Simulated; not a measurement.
# Stretching the linear Li chain, part 2 of 3

Does stretching change the magnetism or the channel count of the linear Li chain?

DFT PBE, plane waves, PAW; relaxation of a chain's period (the session's first sound run).

So far. Step 2 (Relaxation of atoms and period): The cell's length comes to 3.011 Å with no moment. That is +26 % against the start, more than a small adjustment.

## Step 3: The chain at a fixed length, period over the relaxed period 0.88, k-mesh 1×1×31

This step: DFT PBE, plane waves, PAW; channels and complex bands of a perfect chain.

The period is set to 0.88 times the relaxed one: shorter bonds widen the bands.

The cell differs from the one that the last finished run ended in (c 3.011 → 2.650 Å).

Input file input.yaml:

```yaml
crystal:
  lattice:
    - [7.5, 0.0, 0.0]
    - [0.0, 7.5, 0.0]
    - [0.0, 0.0, 2.6500448193]
  atoms:
    - { symbol: Li, position: [0.5, 0.5, 0.0], spin: 0.5 }
magnetization:
  spin_polarized: true
kpoints:
  mp_grid: { grid: [1, 1, 31] }
scf:
  occupations: { method: fermi_dirac, width: 0.05 }
hamiltonian:
  xc: pbe
output:
  transmission:
    e_range: [-2, 2]
    de: 0.035
    kmesh: [1, 1]
    reduced_basis: true
    leads: [[0, 0]]
  stress: true
```

Run with:

```sh
> dft run input.yaml --threads 4 --pin off --max-ram 8192MiB --backend cpu --events-out ev --progress --plain --runs-dir out
```

Numbers of over 12 decimals in the logs are rounded to 6 here.

Output:

```text
[...]
Crystal: 1 atoms, lattice volume = 149.065 Å³
Basis set: ecut = 420 eV, 2961 PW (Γ)
Bands: 6, of which v1, the nominal top of the filled ones, is band 2 counted from 1 (1 counted from 0)
Symmetry: 16 space group operations
[...]
k-points: 16 of 31
[...]
Starting moments: Σ|m| = 0.5 μB on 1 of 1 site
[...]
SCF iter  13: F=-203.661176 eV  HF=-203.661176 eV  |F-HF|=4.25e-11  |Δ(HF+E_count)|=   1.01e-9  Δρ=4.18e-8 (↑3.94e-8 ↓4.18e-8)  dr2=2.86e-13  dr2_m=2.24e-12  M=-0.000 μB ∫|m|=0.000 μB  ethr=1.00e-12  ⟨swp⟩=2.0  Hψ=338  notcnv=0
SCF 1 converged in 13 iterations: F = -203.661176 eV  dr2 = 2.86e-13
[...]
transmission: 8 of 48 steps passed
transmission: 12 of 48 steps passed
[...]
transmission: 48 of 48 steps passed
SCF converged after 13 iterations
Magnetization: -0.0000 μB (1.5000 up, 1.5000 down)
Absolute magnetization: 0.0000 μB (∫|ρ↑−ρ↓|, with the PAW one-centre terms)
[...]
Per-site moments (μB) at R_I (Å): [(-2.3789187982041015e-7, 1.093143)]
Free energy (F): -203.661176 eV
[...]
Internal energy: -203.656283 eV  (E = F + TS)
E sigma→0 (E₀):  -203.658729 eV
Entropy (-TS):   -0.004893 eV (-4.893 meV/atom)
Fermi energy:    -2.736244 eV
[...]
--- Stress (GPa, compression-positive) ---
       -0.319428       0.000000       0.000000
        0.000000      -0.319428       0.000000
        0.000000       0.000000       1.115688
  P = ⅓ Tr σ = 0.1589 GPa (1.589 kbar)
--- Band table (eV; the first three rows and the last of 32) ---
[...]
--- Transmission ---
  basis      : 497 plane waves across, 4 finite elements along
  points     : 1, standing for a mesh of 1 x 1
  filling    : by the input's occupations and mesh, since the crystals that have channels conduct as metals do. If one of these is a semiconductor, that mesh has misplaced its level
  energies   : 115 from -2.000000 to 1.990000 eV about the Fermi level, 0.035000 eV apart; the leads are filled to 0.000000 eV, and channels, transmission and decay are at -0.005000 eV
  crystal 0  : Li1, at the sites [0, 0], period 2.6500 Å: whole cells are its period
    offset         : up to 0.0000 Å between an atom of the period and one for which it stands
    filled         : 8.9 meV over the level at which it is neutral
    channels       : 1.000000e0 up, 1.000000e0 down
    conductance    : 1.3774e14 S/m² at 300 K; may be off by some 0.0 % by where its bands' edges are placed, 0.0 % from the distance to neutral
```

Run time: 34 s. Hardware: 4 threads of Intel Xeon Platinum 8375C at 2.90GHz (Ice Lake), shared host; peak memory 0.43 GiB; 69 s of CPU time.

The column dr2 measures how far the density is from self-consistency, as an energy; F and HF (Harris–Foulkes) agree once it is small.

Numbers from this step:

| Property | Result |
| --- | --- |
| energy at zero smearing | -203.6587 eV |
| channels at the energy nearest the Fermi level, spin up | 1 |
| channels at the energy nearest the Fermi level, spin down | 1 |
| conductance of the lead as this run defines it | 1.0000 G₀ |
| band gap | 0 eV |

Open channels of the lead against energy, zero at the Fermi level:

```csv
energy (eV),spin up,spin down
-0.9850,0,0
-0.7400,1,1
-0.4950,1,1
-0.2500,1,1
-0.0050,1,1
0.2400,1,1
0.4850,1,1
0.7650,1,1
1.0100,1,1
1.2550,1,1
1.5000,1,1
1.7450,2,2
```

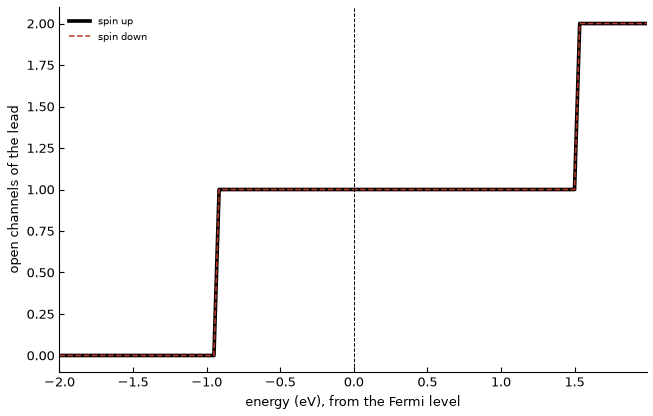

Open channels of the lead, plotted against energy.

At the computed energy nearest the Fermi level there are 1 spin-up and 1 spin-down channels, and the thermal average gives 1.000 G₀.

## Step 4: The chain at a fixed length, period over the relaxed period 0.92, k-mesh 1×1×29

The period is set to 0.92 times the relaxed one: shorter bonds widen the bands.

The cell differs from the one that the last finished run ended in (c 2.650 → 2.771 Å).

Edit input.yaml of step 3 so:

```diff
@@ -4,3 +4,3 @@
     - [0.0, 7.5, 0.0]
-    - [0.0, 0.0, 2.6500448193]
+    - [0.0, 0.0, 2.770501402]
   atoms:
@@ -10,3 +10,3 @@
 kpoints:
-  mp_grid: { grid: [1, 1, 31] }
+  mp_grid: { grid: [1, 1, 29] }
 scf:
```

Output:

```text
[...]
Crystal: 1 atoms, lattice volume = 155.841 Å³
Basis set: ecut = 420 eV, 3089 PW (Γ)
Bands: 6, of which v1, the nominal top of the filled ones, is band 2 counted from 1 (1 counted from 0)
Symmetry: 16 space group operations
[...]
k-points: 15 of 29
[...]
Starting moments: Σ|m| = 0.5 μB on 1 of 1 site
[...]
--- Transmission ---
  basis      : 497 plane waves across, 4 finite elements along
  points     : 1, standing for a mesh of 1 x 1
[...]
crystal 0  : Li1, at the sites [0, 0], period 2.7705 Å: whole cells are its period
[...]
filled         : 6.3 meV under the level at which it is neutral
    channels       : 1.000000e0 up, 1.000000e0 down
[...]
[key lines of the parts left out:]
SCF converged after 13 iterations
Magnetization: -0.0000 μB (1.5000 up, 1.5000 down)
Free energy (F): -203.698648 eV
Fermi energy:    -2.774670 eV
P = ⅓ Tr σ = 0.0136 GPa (0.136 kbar)
```

Elapsed: 33 s, on 4 threads; peak memory 0.43 GiB; 67 s of CPU time.

At the computed energy nearest the Fermi level there are 1 spin-up and 1 spin-down channels, and the thermal average gives 1.000 G₀.

## Step 5: At a set period, period over the relaxed period 0.96, k-mesh 1×1×28

The period is set to 0.96 times the relaxed one: shorter bonds widen the bands.

The cell differs from the one that the last finished run ended in (c 2.771 → 2.891 Å).

Edit input.yaml of step 4 so:

```diff
@@ -4,3 +4,3 @@
     - [0.0, 7.5, 0.0]
-    - [0.0, 0.0, 2.770501402]
+    - [0.0, 0.0, 2.8909579847]
   atoms:
@@ -10,3 +10,3 @@
 kpoints:
-  mp_grid: { grid: [1, 1, 29] }
+  mp_grid: { grid: [1, 1, 28] }
 scf:
```

Output:

```text
[...]
Crystal: 1 atoms, lattice volume = 162.616 Å³
Basis set: ecut = 420 eV, 3185 PW (Γ)
Bands: 6, of which v1, the nominal top of the filled ones, is band 2 counted from 1 (1 counted from 0)
Symmetry: 16 space group operations
[...]
k-points: 15 of 28
[...]
Starting moments: Σ|m| = 0.5 μB on 1 of 1 site
[...]
--- Transmission ---
  basis      : 497 plane waves across, 4 finite elements along
  points     : 1, standing for a mesh of 1 x 1
[...]
crystal 0  : Li1, at the sites [0, 0], period 2.8910 Å: whole cells are its period
[...]
filled         : 0.7 meV over the level at which it is neutral
    channels       : 1.000000e0 up, 1.000000e0 down
[...]
[key lines of the parts left out:]
SCF converged after 14 iterations
Magnetization: 0.0000 μB (1.5000 up, 1.5000 down)
Free energy (F): -203.719043 eV
Fermi energy:    -2.783250 eV
P = ⅓ Tr σ = -0.1010 GPa (-1.010 kbar)
```

Run time: 27 s. Hardware: 4 threads; peak memory 0.4 GiB; 57 s of CPU time.

At the computed energy nearest the Fermi level there are 1 spin-up and 1 spin-down channels, and the thermal average gives 1.000 G₀.

## Step 6: At a set period, period over the relaxed period 1, k-mesh 1×1×27

The period is set to 1.0 times the relaxed one, as the point of reference.

Edit input.yaml of step 5 so:

```diff
@@ -4,3 +4,3 @@
     - [0.0, 7.5, 0.0]
-    - [0.0, 0.0, 2.8909579847]
+    - [0.0, 0.0, 3.0114145674]
   atoms:
@@ -10,3 +10,3 @@
 kpoints:
-  mp_grid: { grid: [1, 1, 28] }
+  mp_grid: { grid: [1, 1, 27] }
 scf:
```

Output:

```text
[...]
Crystal: 1 atoms, lattice volume = 169.392 Å³
Basis set: ecut = 420 eV, 3323 PW (Γ)
Bands: 6, of which v1, the nominal top of the filled ones, is band 2 counted from 1 (1 counted from 0)
Symmetry: 16 space group operations
[...]
k-points: 14 of 27
[...]
Starting moments: Σ|m| = 0.5 μB on 1 of 1 site
[...]
--- Transmission ---
  basis      : 497 plane waves across, 4 finite elements along
  points     : 1, standing for a mesh of 1 x 1
[...]
crystal 0  : Li1, at the sites [0, 0], period 3.0114 Å: whole cells are its period
[...]
filled         : 8.0 meV over the level at which it is neutral
    channels       : 1.000000e0 up, 1.000000e0 down
[...]
[key lines of the parts left out:]
SCF converged after 14 iterations
Magnetization: 0.0000 μB (1.5000 up, 1.5000 down)
Free energy (F): -203.726421 eV
Fermi energy:    -2.786409 eV
P = ⅓ Tr σ = -0.1915 GPa (-1.915 kbar)
```

Wall time 27 s (4 threads); peak memory 0.4 GiB.

At the computed energy nearest the Fermi level there are 1 spin-up and 1 spin-down channels, and the thermal average gives 1.000 G₀.

## Step 7: At a set period, period over the relaxed period 1.04, k-mesh 1×1×26

The period is set to 1.04 times the relaxed one: longer bonds narrow the bands.

The cell differs from the one that the last finished run ended in (c 3.011 → 3.132 Å).

Edit input.yaml of step 6 so:

```diff
@@ -4,3 +4,3 @@
     - [0.0, 7.5, 0.0]
-    - [0.0, 0.0, 3.0114145674]
+    - [0.0, 0.0, 3.1318711501]
   atoms:
@@ -10,3 +10,3 @@
 kpoints:
-  mp_grid: { grid: [1, 1, 27] }
+  mp_grid: { grid: [1, 1, 26] }
 scf:
```

Output:

```text
[...]
Crystal: 1 atoms, lattice volume = 176.168 Å³
Basis set: ecut = 420 eV, 3483 PW (Γ)
Bands: 6, of which v1, the nominal top of the filled ones, is band 2 counted from 1 (1 counted from 0)
Symmetry: 16 space group operations
[...]
k-points: 14 of 26
[...]
Starting moments: Σ|m| = 0.5 μB on 1 of 1 site
[...]
--- Transmission ---
  basis      : 497 plane waves across, 4 finite elements along
  points     : 1, standing for a mesh of 1 x 1
[...]
crystal 0  : Li1, at the sites [0, 0], period 3.1319 Å: whole cells are its period
[...]
filled         : 3.3 meV over the level at which it is neutral
    channels       : 1.000000e0 up, 1.000000e0 down
[...]
[key lines of the parts left out:]
SCF converged after 13 iterations
Magnetization: -0.0000 μB (1.5000 up, 1.5000 down)
Free energy (F): -203.723447 eV
Fermi energy:    -2.797333 eV
P = ⅓ Tr σ = -0.2623 GPa (-2.623 kbar)
```

Wall time 26 s (4 threads); peak memory 0.41 GiB; 57 s of CPU time.

At the computed energy nearest the Fermi level there are 1 spin-up and 1 spin-down channels, and the thermal average gives 1.000 G₀. The change of length costs 0.003 eV a cell and leaves no moment.

## Step 8: The chain at a fixed length, period over the relaxed period 1.08, k-mesh 1×1×25

The period is set to 1.08 times the relaxed one: longer bonds narrow the bands.

The cell differs from the one that the last finished run ended in (c 3.132 → 3.252 Å).

Edit input.yaml of step 7 so:

```diff
@@ -4,3 +4,3 @@
     - [0.0, 7.5, 0.0]
-    - [0.0, 0.0, 3.1318711501]
+    - [0.0, 0.0, 3.2523277328]
   atoms:
@@ -10,3 +10,3 @@
 kpoints:
-  mp_grid: { grid: [1, 1, 26] }
+  mp_grid: { grid: [1, 1, 25] }
 scf:
```

Output:

```text
[...]
Crystal: 1 atoms, lattice volume = 182.943 Å³
Basis set: ecut = 420 eV, 3579 PW (Γ)
Bands: 6, of which v1, the nominal top of the filled ones, is band 2 counted from 1 (1 counted from 0)
Symmetry: 16 space group operations
[...]
k-points: 13 of 25
[...]
Starting moments: Σ|m| = 0.5 μB on 1 of 1 site
[...]
--- Transmission ---
  basis      : 497 plane waves across, 5 finite elements along
  points     : 1, standing for a mesh of 1 x 1
[...]
crystal 0  : Li1, at the sites [0, 0], period 3.2523 Å: whole cells are its period
[...]
filled         : 3.5 meV under the level at which it is neutral
    channels       : 1.000000e0 up, 1.000000e0 down
[...]
[key lines of the parts left out:]
SCF converged after 14 iterations
Magnetization: 0.0000 μB (1.5000 up, 1.5000 down)
Free energy (F): -203.712023 eV
Fermi energy:    -2.806699 eV
P = ⅓ Tr σ = -0.3162 GPa (-3.162 kbar)
```

Elapsed: 33 s, on 4 threads; peak memory 0.4 GiB.

At the computed energy nearest the Fermi level there are 1 spin-up and 1 spin-down channels, and the thermal average gives 1.000 G₀. The change of length costs 0.015 eV a cell and leaves no moment.

## Step 9: The chain at a fixed length, period over the relaxed period 1.13, k-mesh 1×1×24

The period is set to 1.13 times the relaxed one: longer bonds narrow the bands.

The cell differs from the one that the last finished run ended in (c 3.252 → 3.403 Å).

Edit input.yaml of step 8 so:

```diff
@@ -4,3 +4,3 @@
     - [0.0, 7.5, 0.0]
-    - [0.0, 0.0, 3.2523277328]
+    - [0.0, 0.0, 3.4028984612]
   atoms:
@@ -10,3 +10,3 @@
 kpoints:
-  mp_grid: { grid: [1, 1, 25] }
+  mp_grid: { grid: [1, 1, 24] }
 scf:
```

Output:

```text
[...]
Crystal: 1 atoms, lattice volume = 191.413 Å³
Basis set: ecut = 420 eV, 3747 PW (Γ)
Bands: 6, of which v1, the nominal top of the filled ones, is band 2 counted from 1 (1 counted from 0)
Symmetry: 16 space group operations
[...]
k-points: 13 of 24
[...]
Starting moments: Σ|m| = 0.5 μB on 1 of 1 site
[...]
--- Transmission ---
  basis      : 497 plane waves across, 5 finite elements along
  points     : 1, standing for a mesh of 1 x 1
[...]
crystal 0  : Li1, at the sites [0, 0], period 3.4029 Å: whole cells are its period
[...]
filled         : 1.2 meV over the level at which it is neutral
    channels       : 1.000000e0 up, 1.000000e0 down
[...]
[key lines of the parts left out:]
SCF converged after 14 iterations
Magnetization: 0.0000 μB (1.5000 up, 1.5000 down)
Free energy (F): -203.689069 eV
Fermi energy:    -2.801926 eV
P = ⅓ Tr σ = -0.3656 GPa (-3.656 kbar)
```

Wall time 29 s (4 threads); peak memory 0.42 GiB; 62 s of CPU time.

Table of open channels of the lead by energy, zero at the Fermi level:

```
energy (eV)  spin up  spin down
     -0.985        0          0
     -0.495        1          1
     -0.005        1          1
      0.485        1          1
      1.010        1          1
      1.500        0          0
```

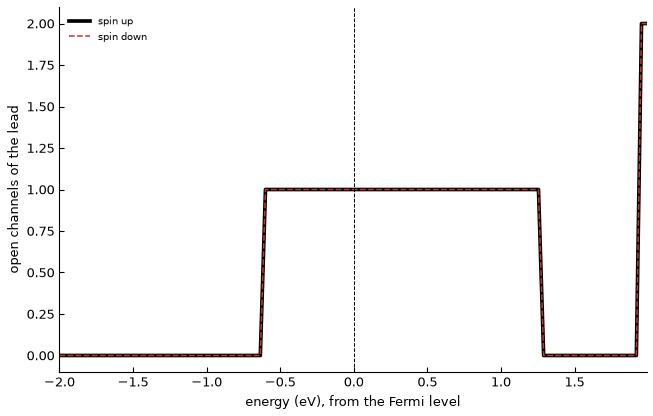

Open channels of the lead against energy.

At the computed energy nearest the Fermi level there are 1 spin-up and 1 spin-down channels, and the thermal average gives 1.000 G₀. The change of length costs 0.038 eV a cell and leaves no moment.

(Continued in part 3 of 3.)

[Logs are printed without paths, hosts, clocks, repeated set-up lines and the standing remarks that a program may print on its own settings, such as how far it seeks lower states.]

[Hosts, paths, dates, database ids (printed as entryN), source tags and the programs' standing remarks are cut or masked in the printed files.]
